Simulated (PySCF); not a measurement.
## Single-point calculation, with input and output: Ge2H6O

Ge2H6O, computed with BLYP/6-31G*, RKS (PySCF 2.14.0).

The geometry comes from this level: PBE0-D4/def2-TZVP.

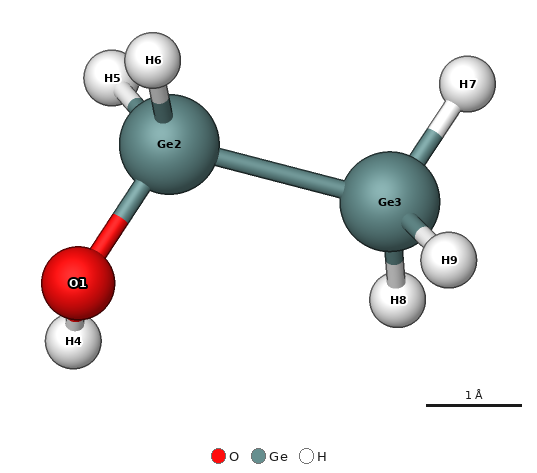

**Figure 1.** The input geometry (ball-and-stick view, seen at a tilt; atoms are numbered from 1 in the order of the input). Sticks mark near contacts. Bond lengths as drawn: Ge–Ge 2.43 Å, Ge–H 1.54 to 1.55 Å, Ge–O 1.79 Å and H–O 0.96 Å.

## Input file (input.py)
```python
from pyscf import gto, dft

mol = gto.M(
    atom='''
O       -1.649900       1.102000      -0.817800
Ge       0.053100       1.017200      -0.275500
Ge       0.516800      -1.167600       0.682600
H       -1.833800       0.499900      -1.542000
H        0.984700       1.303500      -1.474800
H        0.162600       2.147500       0.757600
H        1.999000      -1.277800       1.079100
H        0.207700      -2.263300      -0.352700
H       -0.351800      -1.407800       1.926400
''',
    max_memory=1860,
    basis='6-31g*',
    verbose=3,
    charge=0,
)

mf = dft.RKS(mol, xc='blyp')
mf.grids.level = 4
mf.conv_tol = 1e-10
mf.kernel()

etot = mf.e_tot
print('E(%s) = %.9f' % ('BLYP', etot))
```

Machine: 1 thread of Arm Neoverse V2, 24 GiB of memory available, shared host.

Launch command:
```bash
OMP_NUM_THREADS=1 python input.py
```

## Log
```
converged SCF energy = -4232.3419110363
E(BLYP) = -4232.341911036
```

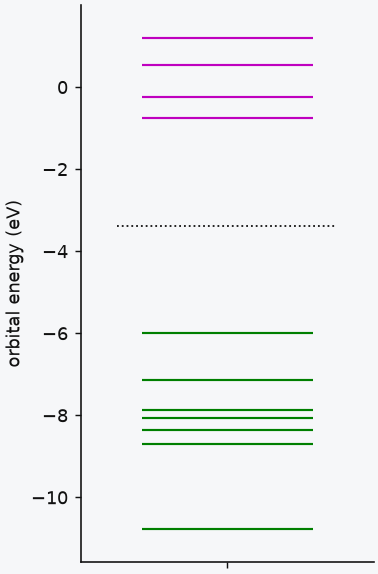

**Figure 2.** Orbital energies near the frontier; the dotted line parts filled from empty levels, and levels within 0.02 eV of each other stand side by side. Highest filled −6.01 eV, lowest empty −0.75 eV, 5.26 eV apart.

## Results in brief

| quantity | value |
| --- | --- |
| outcome | converged |
| total energy | −4232.341911 hartree |
| basis functions | 90 |
| HOMO | −6.01 eV |
| LUMO | −0.75 eV |
| dipole moment | 1.36 D |
| wall time | 19 s |
| peak memory | 0.47 GiB |
